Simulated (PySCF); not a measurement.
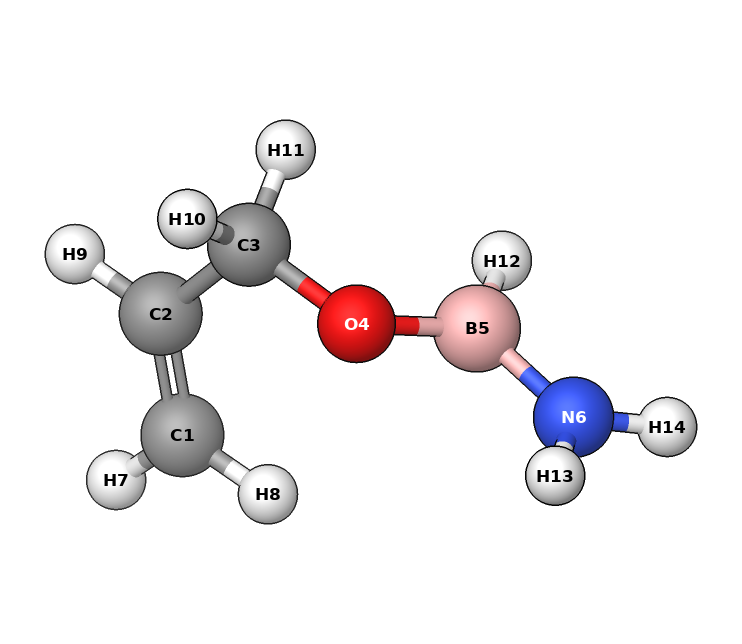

The geometry was computed by an optimisation with GFN2-xTB. No frequency run is at hand to confirm it as a minimum. Level of theory: delta-SCF UKS SCAN, pcX-2 on the ionised atom, pcseg-1 elsewhere, spin-free X2C (PySCF 2.14.0).

Give the core-electron binding energies (to vacuum) of C1 1s, C2 1s, C3 1s, O4 1s, B5 1s, N6 1s.

```tsv
atom	level	binding energy (eV)
C1	1s	290.0
C2	1s	290.4
C3	1s	292.2
O4	1s	538.2
B5	1s	196.1
N6	1s	404.9
```

The geometry is semi-empirical. Around B such bond lengths and angles can be off by a tenth of an ångström or more and by several degrees, and values that hang on the shape move with them.

Timing: the PySCF run behind this (14 atoms in its input) took 3.9 min on one thread of Intel Xeon at 2.5 GHz, with a peak memory of 0.61 GiB. The host was shared with other jobs, which can slow a run.
